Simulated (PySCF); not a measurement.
## A study: C$_{4}$H$_{6}$NO, doublet, SMILES `CC1([C]=N)CO1`

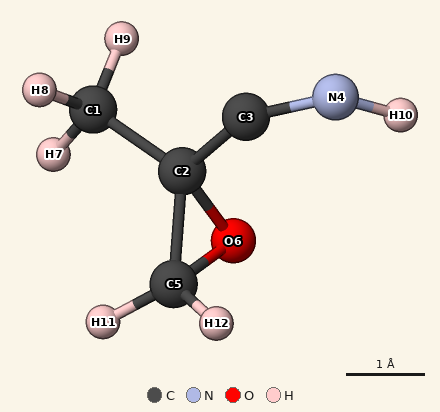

The molecule, with its atoms numbered as below. No frequency check shows the geometry to be a minimum.

Coordinates in Å:

```
C1       1.1533    1.3897    0.0523
C2       0.2922    0.1535   -0.0664
C3      -1.1122    0.4021   -0.3670
N4      -2.2335    0.1124    0.0002
C5       0.8719   -1.1094   -0.5521
O6       0.5828   -0.9323    0.8048
H7       2.1626    1.1087    0.3425
H8       1.1799    1.9122   -0.9011
H9       0.7445    2.0570    0.8082
H10     -2.5178   -0.4602    0.7974
H11      1.9246   -1.1371   -0.8118
H12      0.2462   -1.8243   -1.0760
```

### 1. Bonding charge

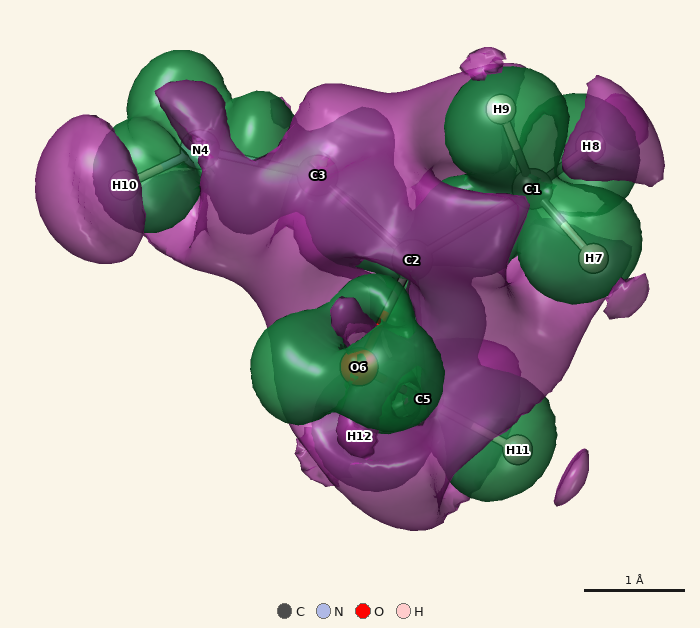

Deformation density (molecule less spherical, spin-averaged free atoms at the same positions), surfaces at ±0.04 e/Å³; green: gain, purple: loss.

Level of theory: PBE0/def2-SVP (PySCF), at a geometry from GFN2-xTB. The stability of the open-shell solution wasn't checked. GFN2-xTB doesn't know the spin state, so this open-shell geometry is rough.

Question: Describe the bonding that the map shows.

Answer: The five largest and four smallest: C5–H12: +0.75 e/Å³ at the bond critical point (bond length 1.08 Å, Mayer order 0.9). C5–H11: +0.75 e/Å³ at the bond critical point (bond length 1.08 Å, Mayer order 0.9). N4–H10: +0.74 e/Å³ at the bond critical point (bond length 1.02 Å, Mayer order 0.9). C1–H7: +0.68 e/Å³ at the bond critical point (bond length 1.09 Å, Mayer order 0.9). C1–H9: +0.68 e/Å³ at the bond critical point (bond length 1.09 Å, Mayer order 1.0). C1–C2: +0.47 e/Å³ at the bond critical point (bond length 1.51 Å, Mayer order 1.0). C2–C5: +0.38 e/Å³ at the bond critical point (bond length 1.47 Å, Mayer order 1.1). C5–O6: +0.11 e/Å³ at the bond critical point (bond length 1.40 Å, Mayer order 1.0). C2–O6: +0.09 e/Å³ at the bond critical point (bond length 1.42 Å, Mayer order 0.9). In all, 2.7 electrons gather in the regions of gain relative to the promolecule. A small or negative value marks a very polar bond, one between electron-rich atoms, whose free-atom densities already overlap strongly, a long bond to a heavier atom, or a closed-shell contact such as a hydrogen bond.

### 2. Local ionisation energy

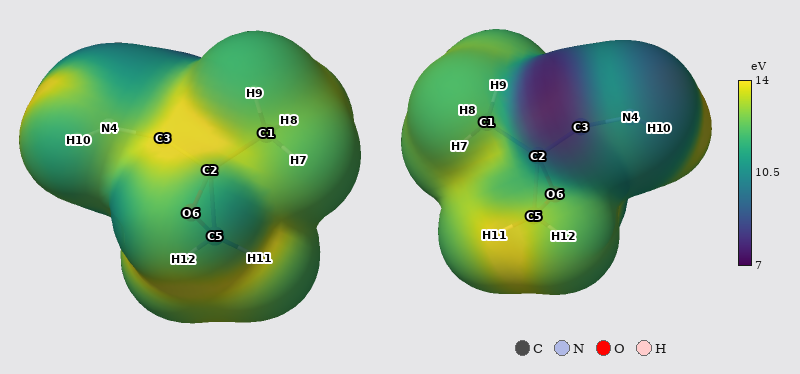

Average local ionisation energy on the surface of electron density 0.001 a.u. (back view left, front view right).

Question: Where are the most loosely bound electrons on this surface?

Answer: The lowest value is 7.4 eV, 2.1 Å from C3. Further minima include 9.2 eV, 1.9 Å from N4; 10.9 eV, 1.8 Å from O6; 10.9 eV, 1.7 Å from O6. For comparison, the highest occupied orbital lies at −5.3 eV.

Question: What volume does the surface enclose, and what is the dipole moment?

Answer: About 114 Å³; the dipole moment is 1.5 D.

### 3. Spin density

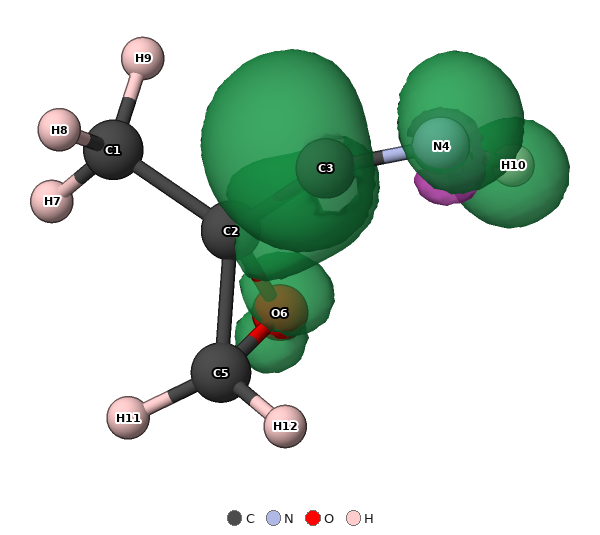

Spin density ρα − ρβ at ±0.03 e/Å³ (green: excess α, purple: excess β).

Question: Where is the unpaired spin?

Answer: Hirshfeld spin populations: C3 +0.57, N4 +0.20, C2 +0.08, H10 +0.08 and O6 +0.06. ⟨S²⟩ = 0.76, as for a pure state. The picture also shows regions of β spin from spin polarisation; the Hirshfeld sums, whose atoms overlap, net them against the α spin of neighbours.

### 4. In an electric field

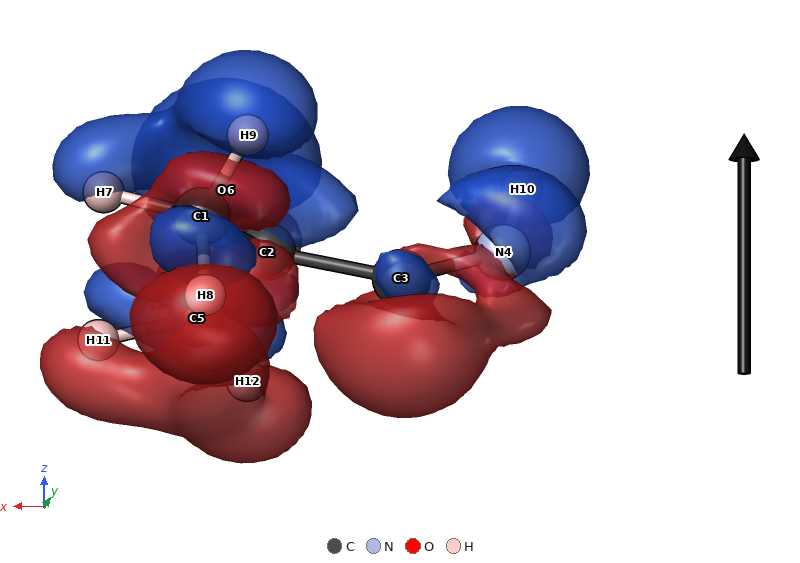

Change of the electron density in a uniform field of 0.51 V/Å along +z (arrow), surfaces at ±0.003 e/Å³ (red: gain, blue: loss).

Method: r2SCAN/def2-SVP; geometry: GFN2-xTB; program: PySCF. A basis without diffuse functions makes polarisabilities too small. The stability of the open-shell solution wasn't checked. GFN2-xTB doesn't know the spin state, so this open-shell geometry is rough.

Question: What dipole is induced, and what polarisability does it imply?

Answer: The induced dipole is 1.01 D (along the field); α along this axis, from the fields in both directions, is 39 bohr³ (5.8 Å³).

Question: Which atoms gain and lose the most charge?

Answer: Electrons gather most on C3 (Hirshfeld charge changes by −0.018 e) and leave O6 most (+0.026 e); 0.117 electrons are displaced in all.

### 5. Removing or adding an electron

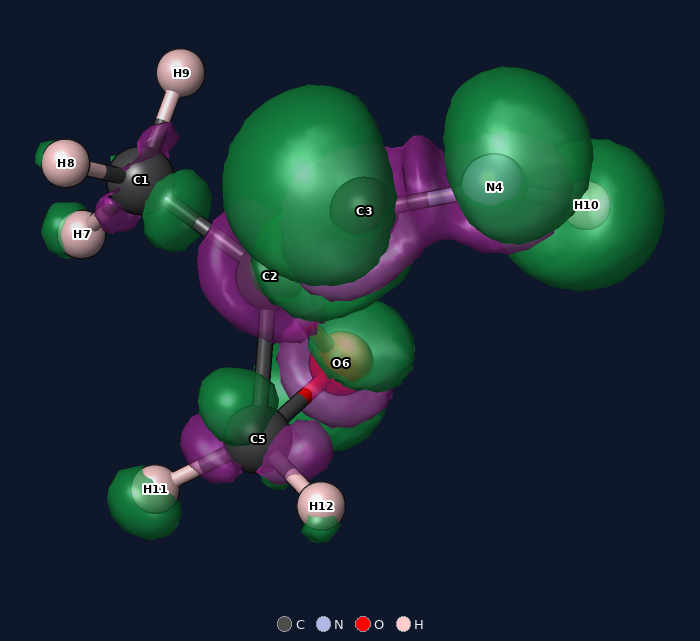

Fukui function f⁻ = ρ(N) − ρ(N−1) at fixed geometry, surfaces at ±0.03 e/Å³ (green positive, purple negative).

Level of theory: TPSS/def2-SVPD (PySCF), at a geometry from GFN2-xTB. GFN2-xTB doesn't know the spin state, so this open-shell geometry is rough.

Question: On which atoms does the density change most on removal of an electron?

Answer: f⁻ (Hirshfeld-condensed) is largest on C3 (0.27) and N4 (0.21); the vertical ionisation energy is 7.62 eV (to the singlet cation, which needn't be its lowest state). Condensed values hint at sites of electrophilic attack but needn't mark the atom that reacts. Orbital relaxation makes it negative in places (0.23 e in all).

The PySCF runs shown took 20 s, 98 s and 2.3 min on 1 thread of Intel(R) Xeon(R) Platinum 8488C (Sapphire Rapids), with other jobs on the host.
